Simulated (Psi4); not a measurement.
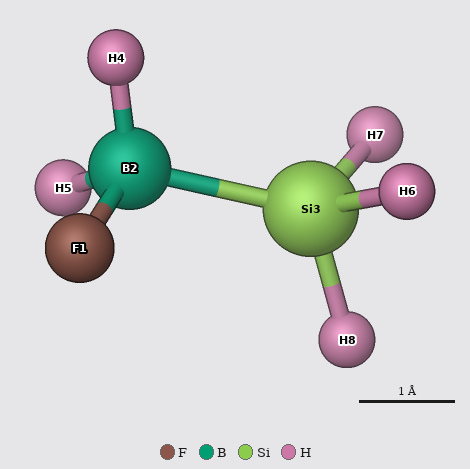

*The structure as given in the input (ball-and-stick view, seen at a tilt; atoms are numbered from 1 in the order of the input).*

Bond lengths as drawn: B–F 1.46 Å, B–H 1.23 Å, B–Si 1.98 Å and H–Si 1.49 to 1.50 Å.

# BSiH$_{5}$F (charge −1): single-point calculation

System: BSiH$_{5}$F, charge −1, SMILES F[BH2-][SiH3].
Method: CCSD(T)/6-311+G**, RHF (Psi4 1.11).

The geometry comes from this level: GFN2-xTB.

**The input (job.in)**
```
memory 1.6 GB

molecule {
  -1 1
  F
  B 1 r2
  Si 2 r3 1 a3
  H 2 r4 1 a4 3 d4
  H 2 r5 4 a5 1 d5
  H 3 r6 2 a6 4 d6
  H 3 r7 6 a7 2 d7
  H 3 r8 6 a8 7 d8

  r2 = 1.459809
  r3 = 1.984828
  a3 = 110.71352
  r4 = 1.227298
  a4 = 106.81128
  d4 = -121.83092
  r5 = 1.22774
  a5 = 108.80745
  d5 = 114.97928
  r6 = 1.492867
  a6 = 119.66947
  d6 = 57.88755
  r7 = 1.496436
  a7 = 99.00335
  d7 = 127.87456
  r8 = 1.4926
  a8 = 98.6975
  d8 = 100.73046
  symmetry c1
  no_reorient
  no_com
}

set puream true
set e_convergence 1e-09
set d_convergence 1e-08
set scf_type pk
set num_frozen_docc 7

e_tot, wfn = energy('ccsd(t)/6-311+G**', return_wfn=True)
```

Launched with:
```bash
psi4 -i job.in -o job.out -n 1
```

**Output**
```
Psi4 1.11 release

   => Loading Basis Set <=

    Name: 6-311+G**
    Role: ORBITAL
    Keyword: BASIS

         ---------------------------------------------------------
                                   SCF
                              RHF Reference
                        1 Threads,   1525 MiB Core
         ---------------------------------------------------------

  ==> Geometry <==

    Molecular point group: c1
    Full point group: C1

    Geometry (in Angstrom), charge = -1, multiplicity = 1:

       Center              X                  Y                   Z               Mass
    ------------   -----------------  -----------------  -----------------  -----------------
         F           -0.000018963880     0.925099402014    -1.389604946630    18.998403162730
         B           -0.000018963880     0.925099402014     0.070204053370    11.009305360000
         SI          -0.000018963880    -0.931430498732     0.772228922742    27.976926534650
         H           -0.998178131218     1.544730297863     0.425163502282     1.007825032230
         H            0.998107897977     1.545445197346     0.425533997864     1.007825032230
         H           -1.134742732026    -1.844917987012     0.445740854893     1.007825032230
         H            0.005633551919    -1.087654712927     2.260477136603     1.007825032230
         H            1.130270489287    -1.845942061128     0.434635803286     1.007825032230

  Running in c1 symmetry.

  Rotational constants: A =      0.88658  B =      0.15008  C =      0.13801 [cm^-1]
  Rotational constants: A =  26578.92175  B =   4499.34269  C =   4137.35462 [MHz]
  Nuclear repulsion =   95.827085833406485

  Charge       = -1
  Multiplicity = 1
  Electrons    = 34
  Nalpha       = 17
  Nbeta        = 17

  ==> Algorithm <==

  SCF Algorithm Type is PK.
  DIIS enabled.
  MOM disabled.
  Fractional occupation disabled.
  Guess Type is SAD.
  Energy threshold   = 1.00e-09
  Density threshold  = 1.00e-08
  Integral threshold = 1.00e-12

  ==> Primary Basis <==

  Basis Set: 6-311+G**
    Blend: 6-311+G**
    Number of shells: 54
    Number of basis functions: 104
    Number of Cartesian functions: 107
    Spherical Harmonics?: true
    Max angular momentum: 2

  ==> Integral Setup <==

  Using in-core PK algorithm.
   Calculation information:
      Number of atoms:                   8
      Number of AO shells:              54
      Number of primitives:             93
      Number of atomic orbitals:       107
      Number of basis functions:       104

      Integral cutoff                 1.00e-12
      Number of threads:                 1

  Performing in-core PK
  Using 29817060 doubles for integral storage.
  We computed 990158 shell quartets total.
  Whereas there are 1103355 unique shell quartets.

  ==> DiskJK: Disk-Based J/K Matrices <==

    J tasked:                  Yes
    K tasked:                  Yes
    wK tasked:                  No
    Memory [MiB]:             1144
    Schwarz Cutoff:          1E-12

  Minimum eigenvalue in the overlap matrix is 4.9447147006E-04.
  Reciprocal condition number of the overlap matrix is 6.6489251234E-05.
    Using symmetric orthogonalization.

  ==> Pre-Iterations <==

  SCF Guess: Superposition of Atomic Densities via on-the-fly atomic UHF (no occupation information).

   -------------------------
    Irrep   Nso     Nmo
   -------------------------
     A        104     104
   -------------------------
    Total     104     104
   -------------------------

  ==> Iterations <==

                        Total Energy        Delta E     RMS |[F,P]|

   @RHF iter SAD:  -415.02808477339761   -4.15028e+02   0.00000e+00
   @RHF iter   1:  -415.93631431648015   -9.08230e-01   4.22787e-03 DIIS/ADIIS
   @RHF iter   2:  -416.02646075677580   -9.01464e-02   2.39452e-03 DIIS/ADIIS
   @RHF iter   3:  -416.04646529313391   -2.00045e-02   3.97759e-04 DIIS/ADIIS
   @RHF iter   4:  -416.04794687575185   -1.48158e-03   1.44047e-04 DIIS/ADIIS
   @RHF iter   5:  -416.04819657936753   -2.49704e-04   2.52902e-05 DIIS
   @RHF iter   6:  -416.04820828758875   -1.17082e-05   5.63997e-06 DIIS
   @RHF iter   7:  -416.04820898422651   -6.96638e-07   1.47163e-06 DIIS
   @RHF iter   8:  -416.04820902465451   -4.04280e-08   4.12412e-07 DIIS
   @RHF iter   9:  -416.04820902821155   -3.55703e-09   8.83339e-08 DIIS
   @RHF iter  10:  -416.04820902835894   -1.47395e-10   1.47607e-08 DIIS
   @RHF iter  11:  -416.04820902836389   -4.94538e-12   3.05866e-09 DIIS
  Energy and wave function converged.

  ==> Post-Iterations <==

    Orbital Energies [Eh]
    ---------------------

    Doubly Occupied:

       1A    -68.565131     2A    -26.026757     3A     -7.382647
       4A     -5.914872     5A     -4.021294     6A     -4.021118
       7A     -4.020065     8A     -1.319057     9A     -0.562236
      10A     -0.496018    11A     -0.417583    12A     -0.414526
      13A     -0.365122    14A     -0.289238    15A     -0.284577
      16A     -0.220677    17A     -0.181139

    Virtual:

      18A      0.180272    19A      0.205292    20A      0.205733
      21A      0.210827    22A      0.225658    23A      0.228128
      24A      0.240241    25A      0.288110    26A      0.334141
      27A      0.337157    28A      0.390076    29A      0.431393
      30A      0.436506    31A      0.456266    32A      0.486800
      33A      0.530155    34A      0.538215    35A      0.551469
      36A      0.570576    37A      0.578869    38A      0.593386
      39A      0.644538    40A      0.671754    41A      0.699402
      42A      0.714903    43A      0.722045    44A      0.836945
      45A      0.868656    46A      0.878227    47A      0.910462
      48A      0.971149    49A      0.992974    50A      1.034828
      51A      1.038048    52A      1.218117    53A      1.229115
      54A      1.265412    55A      1.389048    56A      1.437687
      57A      1.589026    58A      1.610678    59A      1.624840
      60A      1.652437    61A      1.729319    62A      1.737319
      63A      1.766772    64A      1.834122    65A      1.860017
      66A      1.870035    67A      1.881797    68A      1.923221
      69A      1.994304    70A      2.064471    71A      2.068969
      72A      2.128733    73A      2.186882    74A      2.273621
      75A      2.384563    76A      2.411034    77A      2.476696
      78A      2.503486    79A      2.592808    80A      2.599689
      81A      2.638864    82A      2.879180    83A      3.064650
      84A      3.084015    85A      3.113821    86A      3.115139
      87A      3.164601    88A      3.276527    89A      3.348909
      90A      4.500581    91A      4.519452    92A      4.670986
      93A      4.725732    94A      5.154751    95A      6.369900
      96A      7.197442    97A      7.217860    98A      7.299149
      99A     12.503859   100A     12.506639   101A     12.559101
     102A     15.651813   103A     69.032010   104A    144.164486

    Final Occupation by Irrep:
              A
    DOCC [    17 ]
    NA   [    17 ]
    NB   [    17 ]

  @RHF Final Energy:  -416.04820902836389

   => Energetics <=

    Nuclear Repulsion Energy =             95.8270858334064854
    One-Electron Energy =                -774.7464758122508783
    Two-Electron Energy =                 262.8711809504804933
    Total Energy =                       -416.0482090283638854

Computation Completed

Properties will be evaluated at   0.000000,   0.000000,   0.000000 [a0]

Properties computed using the SCF density matrix

 Multipole Moments:

 ------------------------------------------------------------------------------------
     Multipole            Electronic (a.u.)      Nuclear  (a.u.)        Total (a.u.)
 ------------------------------------------------------------------------------------

 L = 1.  Multiply by 2.5417464519 to convert [e a0] to [Debye]
 Dipole X            :         -0.0016239            0.0010584           -0.0005655
 Dipole Y            :          2.8059131           -3.3579954           -0.5520823
 Dipole Z            :         -4.9671934            5.0027324            0.0355390
 Magnitude           :                                                    0.5532252

 ------------------------------------------------------------------------------------

	total time  =          3 seconds =       0.05 minutes
 MINTS: Wrapper to libmints.

   Calculation information:
      Number of threads:                 1
      Number of atoms:                   8
      Number of AO shells:              54
      Number of SO shells:              54
      Number of primitives:             93
      Number of atomic orbitals:       107
      Number of basis functions:       104

      Number of irreps:                  1
      Integral cutoff                 1.00e-12
      Number of functions per irrep: [ 104 ]

 OEINTS: Overlap, kinetic, potential, dipole, and quadrupole integrals
         stored in file 35.

      Computing two-electron integrals...done
      Computed 11380394 non-zero two-electron integrals.
        Stored in file 33.

	Wfn Parameters:
	--------------------
	Wavefunction         = CCSD_T
	Number of irreps     = 1
	Number of MOs        = 104
	Number of active MOs = 97
	AO-Basis             = NONE
	Semicanonical        = false
	Reference            = RHF
	Print Level          = 1

	IRREP	# MOs	# FZDC	# DOCC	# SOCC	# VIRT	# FZVR
	-----	-----	------	------	------	------	------
	 A	   104	    7	    10	    0	    87	    0
	Transforming integrals...
	IWL integrals will be deleted.
	(OO|OO)...
	Presorting SO-basis two-electron integrals.
	Sorting File: SO Ints (nn|nn) nbuckets = 1
	Constructing frozen core operators
	Starting first half-transformation.
	Sorting half-transformed integrals.
	First half integral transformation complete.
	Starting second half-transformation.
	Two-electron integral transformation complete.
	(OO|OV)...
	Starting second half-transformation.
	Two-electron integral transformation complete.
	(OO|VV)...
	Starting second half-transformation.
	Two-electron integral transformation complete.
	(OV|OO)...
	Starting first half-transformation.
	Sorting half-transformed integrals.
	First half integral transformation complete.
	Starting second half-transformation.
	Two-electron integral transformation complete.
	(OV|OV)...
	Starting second half-transformation.
	Two-electron integral transformation complete.
	(OV|VV)...
	Starting second half-transformation.
	Two-electron integral transformation complete.
	(VV|OO)...
	Starting first half-transformation.
	Sorting half-transformed integrals.
	First half integral transformation complete.
	Starting second half-transformation.
	Two-electron integral transformation complete.
	(VV|OV)...
	Starting second half-transformation.
	Two-electron integral transformation complete.
	(VV|VV)...
	Starting second half-transformation.
	Two-electron integral transformation complete.
	Frozen core energy     =   -444.16810330428109

	Size of irrep 0 of <ab|cd> integrals:     57.290 (MW) /    458.318 (MB)
	Total:                                    57.290 (MW) /    458.318 (MB)

	Size of irrep 0 of <ia|bc> integrals:      6.585 (MW) /     52.680 (MB)
	Total:                                     6.585 (MW) /     52.680 (MB)

	Size of irrep 0 of tijab amplitudes:       0.757 (MW) /      6.055 (MB)
	Total:                                     0.757 (MW) /      6.055 (MB)

	Nuclear Rep. energy          =     95.82708583340649
	SCF energy                   =   -416.04820902836389
	One-electron energy          =   -126.31403475481814
	Two-electron energy          =     58.60684319732918
	Reference energy             =   -416.04820902836354

	total time  =         10 seconds =       0.17 minutes
            **************************
            *                        *
            *        CCENERGY        *
            *                        *
            **************************

    Nuclear Rep. energy (wfn)     =   95.827085833406485
    SCF energy          (wfn)     = -416.048209028363885
    Reference energy    (file100) = -416.048209028363544

    Input parameters:
    -----------------
    Wave function   =     CCSD_T
    Reference wfn   =     RHF
    Brueckner       =     No
    Memory (Mbytes) =     1600.0
    Maxiter         =     50
    R_Convergence   =     1.0e-07
    E_Convergence   =     1.0e-09
    Restart         =     Yes
    DIIS            =     Yes
    AO Basis        =     NONE
    ABCD            =     NEW
    Cache Level     =     2
    Cache Type      =     LOW
    Print Level     =     1
    Num. of threads =     1
    # Amps to Print =     10
    Print MP2 Amps? =     No
    Analyze T2 Amps =     No
    Print Pair Ener =     No
    Local CC        =     No
    SCS-MP2         =     False
    SCSN-MP2        =     False
    SCS-CCSD        =     False

MP2 correlation energy -0.4420097033818116
                Solving CC Amplitude Equations
                ------------------------------
  Iter             Energy              RMS        T1Diag      D1Diag    New D1Diag    D2Diag
  ----     ---------------------    ---------   ----------  ----------  ----------   --------
     0        -0.442009703381812    0.000e+00    0.000000    0.000000    0.000000    0.127703
     1        -0.464162437303858    7.328e-02    0.009885    0.023709    0.023709    0.145379
     2        -0.478462689458595    2.433e-02    0.010183    0.022290    0.022290    0.152013
     3        -0.481300635166632    1.106e-02    0.012007    0.027085    0.027085    0.154555
     4        -0.481133289726667    2.498e-03    0.012364    0.027752    0.027752    0.154861
     5        -0.481146961572569    1.183e-03    0.012524    0.028206    0.028206    0.154950
     6        -0.481168858167035    3.787e-04    0.012580    0.028360    0.028360    0.154971
     7        -0.481162140321645    1.688e-04    0.012592    0.028399    0.028399    0.154969
     8        -0.481158222485638    6.136e-05    0.012595    0.028412    0.028412    0.154969
     9        -0.481159644393545    2.373e-05    0.012595    0.028417    0.028417    0.154970
    10        -0.481159734849116    1.085e-05    0.012595    0.028419    0.028419    0.154970
    11        -0.481159344841128    3.703e-06    0.012595    0.028419    0.028419    0.154970
    12        -0.481159282246296    1.370e-06    0.012595    0.028419    0.028419    0.154970
    13        -0.481159229180799    5.379e-07    0.012595    0.028419    0.028419    0.154970
    14        -0.481159206560233    1.865e-07    0.012595    0.028419    0.028419    0.154970
    15        -0.481159202454280    7.693e-08    0.012595    0.028419    0.028419    0.154970
    16        -0.481159202152187    3.359e-08    0.012595    0.028419    0.028419    0.154970
    17        -0.481159202281161    1.437e-08    0.012595    0.028419    0.028419    0.154970

    Iterations converged.

    Largest TIA Amplitudes:
              3  12        -0.0147041580
              6   9        -0.0145900211
              4  20        -0.0137060873
              7   8         0.0126927375
              9  10        -0.0120845088
              4   8         0.0117224235
              3  15        -0.0108491971
              5  11         0.0108164349
              3  18        -0.0099594036
              9   0        -0.0099396635

    Largest TIjAb Amplitudes:
      7   7   8   8        -0.0278712139
      8   8  29  29        -0.0267438244
      6   6   9   9        -0.0259424848
      3   3  46  46        -0.0237984697
      9   9  10  10        -0.0231434218
      9   9  24  24        -0.0223854375
      8   8  12  12        -0.0212116603
      7   7  16  16        -0.0187344129
      8   8  12  29        -0.0185433636
      8   8  29  12        -0.0185433636

    SCF energy       (wfn)                    = -416.048209028363885
    Reference energy (file100)                = -416.048209028363544

    Opposite-spin MP2 correlation energy      =   -0.345544187997658
    Same-spin MP2 correlation energy          =   -0.096465515384153
    Singles MP2 correlation energy            =   -0.000000000000000
    MP2 correlation energy                    =   -0.442009703381812
      * MP2 total energy                      = -416.490218731745358

    Opposite-spin CCSD correlation energy     =   -0.391352169545642
    Same-spin CCSD correlation energy         =   -0.089807032735518
    Singles CCSD correlation energy           =    0.000000000000000
    CCSD correlation energy                   =   -0.481159202281161
      * CCSD total energy                     = -416.529368230644707

            **************************
            *                        *
            *        CCTRIPLES       *
            *                        *
            **************************

    Wave function   =    CCSD_T
    Reference wfn   =      RHF

    Nuclear Rep. energy (wfn)                =   95.827085833406485
    SCF energy          (wfn)                = -416.048209028363885
    Reference energy    (file100)            = -416.048209028363544
    CCSD energy         (file100)            =   -0.481159202281161
    Total CCSD energy   (file100)            = -416.529368230644707

    Number of ijk index combinations:              220
    Approx. words needed per explicit thread:         2634012
    Number of threads for explicit ijk threading:    1

    MKL num_threads set to 1 for explicit threading.

    (T) energy                                =   -0.012683240062383
      * CCSD(T) total energy                  = -416.542051470707065

    Psi4 run time: 0:00:54.71
```

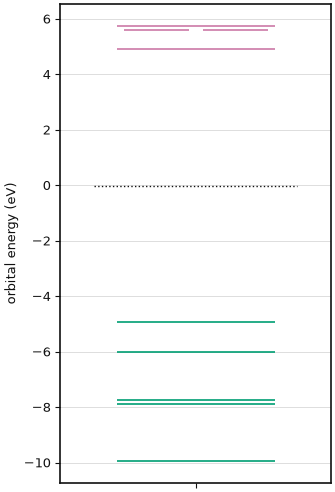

*Orbital energies near the frontier (SCF reference); the dotted line parts filled from empty levels, and levels within 0.02 eV of each other stand side by side.*

Highest filled −4.93 eV, lowest empty 4.91 eV, 9.84 eV apart.

**Key numbers**

```tsv
quantity	value
outcome	converged
total energy	−416.542051 hartree
SCF energy	−416.048209 hartree
MP2 energy	−416.490219 hartree
CCSD energy	−416.529368 hartree
correlation energy	−0.493842 hartree
(T) correction	−0.012683 hartree
basis functions	104
T1 diagnostic	0.013
HOMO of the SCF reference	−4.93 eV
LUMO of the SCF reference	4.91 eV
hardware	1 thread of AMD EPYC (Zen 3), 64 GiB of memory available, shared host
wall time	56 s
peak memory	1 GiB
```
